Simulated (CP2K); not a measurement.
# Near-edge X-ray absorption of methylsilane by TDDFT, part 3 of 3

Aim: the absorption lines of gas-phase methylsilane (Si L₂,₃ and C K edges), atom by atom, and how they depend on functional, basis and the core-level correction.

CP2K 2026.2; core excitations of methylsilane by linear-response TDDFT with core-valence separation.

So far. Step 9 (GW2X on another functional, Si L₂,₃ edge): The lowest line over the strength cut lies at 105.95 eV, against 101.15 eV (PBEh(45%), aug-pc-1). Step 10 (GW2X on another functional, C K edge): The closing ENERGY line (-330.272 Ha) differs from the SCF total energy (-331.168 Ha); it is printed after the GW2X step and isn't used here.

## (10) GW2X on another functional, C K edge (continued)

Level of this step: core excitations by linear-response TDDFT with core-valence separation, all-electron GAPW, BHandHLYP, GW2X correction of the core level (CP2K).

Against PBEh(45%) in aug-pc-1, the leading line moves by +5.37 eV, to 289.33 eV. The next line of C1 over the strength cut lies 0.15 eV higher, against 0.53.

```csv
atom,GW2X shift (eV),core ionisation energy (eV),leading line (eV),term value (eV)
C1,3.39,291.06,289.33,1.73
```

## (11) Another basis, Si L₂,₃ edge

Changed: basis from aug-pc-1 to pc-1.

Input file run.inp:

```
&GLOBAL
  PROJECT mol
  RUN_TYPE ENERGY
  PRINT_LEVEL LOW
&END GLOBAL
&FORCE_EVAL
  &DFT
    BASIS_SET_FILE_NAME EMSL_BASIS_SETS
    POTENTIAL_FILE_NAME POTENTIAL
    AUTO_BASIS RI_XAS MEDIUM
    CHARGE 0
    &MGRID
      CUTOFF 300
      REL_CUTOFF 50
      NGRIDS 5
    &END MGRID
    &QS
      METHOD GAPW
    &END QS
    &POISSON
      PERIODIC NONE
      PSOLVER WAVELET
    &END POISSON
    &SCF
      SCF_GUESS ATOMIC
      EPS_SCF 1.0E-07
      MAX_SCF 60
    &END SCF
    &RELATIVISTIC
      METHOD ZORA
      ZORA_TYPE MP
      TRANSFORMATION ATOM
    &END RELATIVISTIC
    &XC
      &XC_FUNCTIONAL
        &HYB_GGA_XC_PBEH
          _BETA 0.45
        &END HYB_GGA_XC_PBEH
      &END XC_FUNCTIONAL
      &HF
        FRACTION 0.45
        &MEMORY
          MAX_MEMORY 3000
        &END MEMORY
      &END HF
    &END XC
    &XAS_TDP
      &DONOR_STATES
        DEFINE_EXCITED BY_INDEX
        ATOM_LIST 2
        STATE_TYPES 2p
        N_SEARCH 6
        LOCALIZE
      &END DONOR_STATES
      TAMM_DANCOFF T
      N_EXCITED 16
      EXCITATIONS RCS_SINGLET
      EXCITATIONS RCS_TRIPLET
      SOC
      GRID Si 150 200
      &KERNEL
        RI_REGION 3
        &XC_FUNCTIONAL
          &HYB_GGA_XC_PBEH
            _BETA 0.45
          &END HYB_GGA_XC_PBEH
        &END XC_FUNCTIONAL
        &EXACT_EXCHANGE
          FRACTION 0.45
        &END EXACT_EXCHANGE
      &END KERNEL
    &END XAS_TDP
    &LOCALIZE
    &END LOCALIZE
  &END DFT
  &SUBSYS
    &CELL
      ABC 11 11 11
      PERIODIC NONE
    &END CELL
    &TOPOLOGY
      &CENTER_COORDINATES
      &END CENTER_COORDINATES
    &END TOPOLOGY
    &COORD
      C    -0.982726   -0.114582    0.016267
      Si    0.879378    0.103189   -0.015156
      H    -1.446514    0.574278    0.735471
      H    -1.251707   -1.139255    0.307612
      H    -1.418846    0.082120   -0.972505
      H     1.244606    1.495228   -0.410203
      H     1.507343   -0.835228   -0.991007
      H     1.468465   -0.165750    1.329522
    &END COORD
    &KIND C
      BASIS_SET pc-1
      POTENTIAL ALL
    &END KIND
    &KIND Si
      BASIS_SET pc-1
      POTENTIAL ALL
    &END KIND
    &KIND H
      BASIS_SET pc-1
      POTENTIAL ALL
    &END KIND
  &END SUBSYS
&END FORCE_EVAL
```

On the command line:

```bash
> OMP_NUM_THREADS=2 cp2k.psmp -i run.inp -o run.out
```

Numbers of over 12 decimals in the logs are rounded to 6 here.

The program printed:

```text
 [... SCF ...]
 Total energy:                                              -331.936831
 [...]
  # Start of calculations for donor state of type 2p for atom   2 of kind Si
    The following localized MO(s) have been associated with the donor state(s)
    based on the overlap with the components of a minimal STO basis:
                                             Spin   MO index     overlap(sum)
                                                1          4          1.13299
[...]
1         6      1.000
    Calculations done:
    First singlet XAS excitation energy (eV):                101.556983
    First triplet XAS excitation energy (eV):                101.275494
    First SOC XAS excitation energy (eV):                    101.135156
  !===========================================================================!
  !     End of TDDFPT driven X-rays absorption spectroscopy calculations      !
  !===========================================================================!
 ENERGY| Total FORCE_EVAL ( QS ) energy [hartree]           -331.936831
```

Wall time 20 s (2 threads of Arm Neoverse V1, shared host); peak memory 0.99 GiB; 32 s of CPU time.

The lowest line over the strength cut lies at 101.31 eV, against 101.15 eV (PBEh(45%), aug-pc-1).

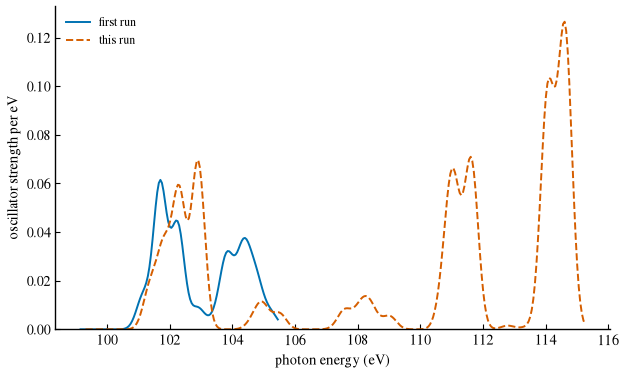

This run beside the first.

## (12) The Si L₂,₃ edge level by level

```csv
level,exact exchange (%),Si2 (eV)
PBE0,25,98.4
PBEh(45%),45,101.7
PBE0 + GW2X,25,106.6
PBEh(45%) + GW2X,45,105.5
```

First maxima of the broadened partial spectra.

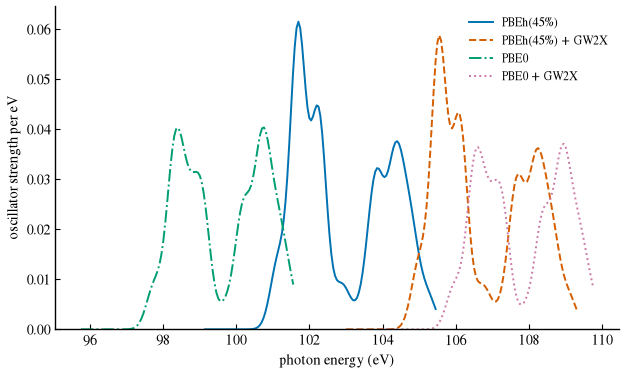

The spectrum at each level.

## (13) The C K edge level by level

```csv
level,exact exchange (%),C1 (eV)
PBEh(45%),45,283.96
BHandHLYP,50,285.94
PBEh(45%) + GW2X,45,289.81
BHandHLYP + GW2X,50,289.33
```

Leading lines.

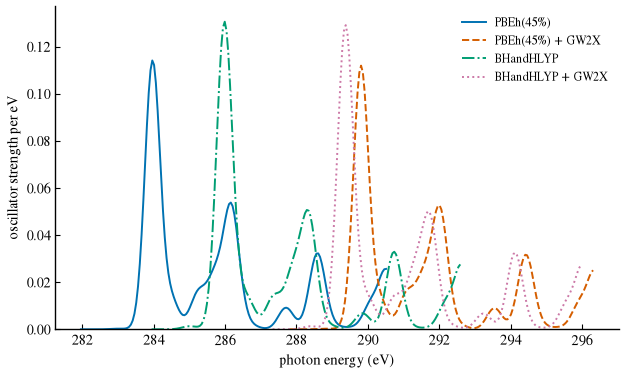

The spectrum at each level.

## (14) Results

| Item | Value |
| --- | --- |
| C 1s ionisation energy, PBEh(45%) + GW2X | C1 291.14 eV |
| Si L₂,₃ edge, leading lines, PBEh(45%) + GW2X | Si2 105.00 eV |
| C K edge, leading lines, PBEh(45%) + GW2X | C1 289.81 eV |

In words: With GW2X the ionisation energy of C1 follows the functional less (291.14 and 291.06 eV) than the term value does (1.33 and 1.73 eV). At the C K edge the leading line of C1 moves from 284.0 eV (PBEh(45%)) to 285.9 eV (BHandHLYP); with GW2X it lies at 289.8 eV (PBEh(45%)) and 289.3 eV (BHandHLYP). Lines are vertical, at one geometry, with no vibrational structure. GW2X ionisation energies and lines can be off by 1 to 2 eV either way, and a good line position may hide errors that cancel. Rydberg lines, and the discretised continuum above threshold, depend on the basis and the box.

[Banner, clock and machine lines of the logs are left out without a mark of their own.]

[Logs are printed without paths, hosts, clocks, repeated set-up lines and the standing remarks that a program may print on its own settings, such as how far it seeks lower states.]

[Hosts, paths, dates, database ids (printed as entryN), source tags and the programs' standing remarks are cut or masked in the printed files.]
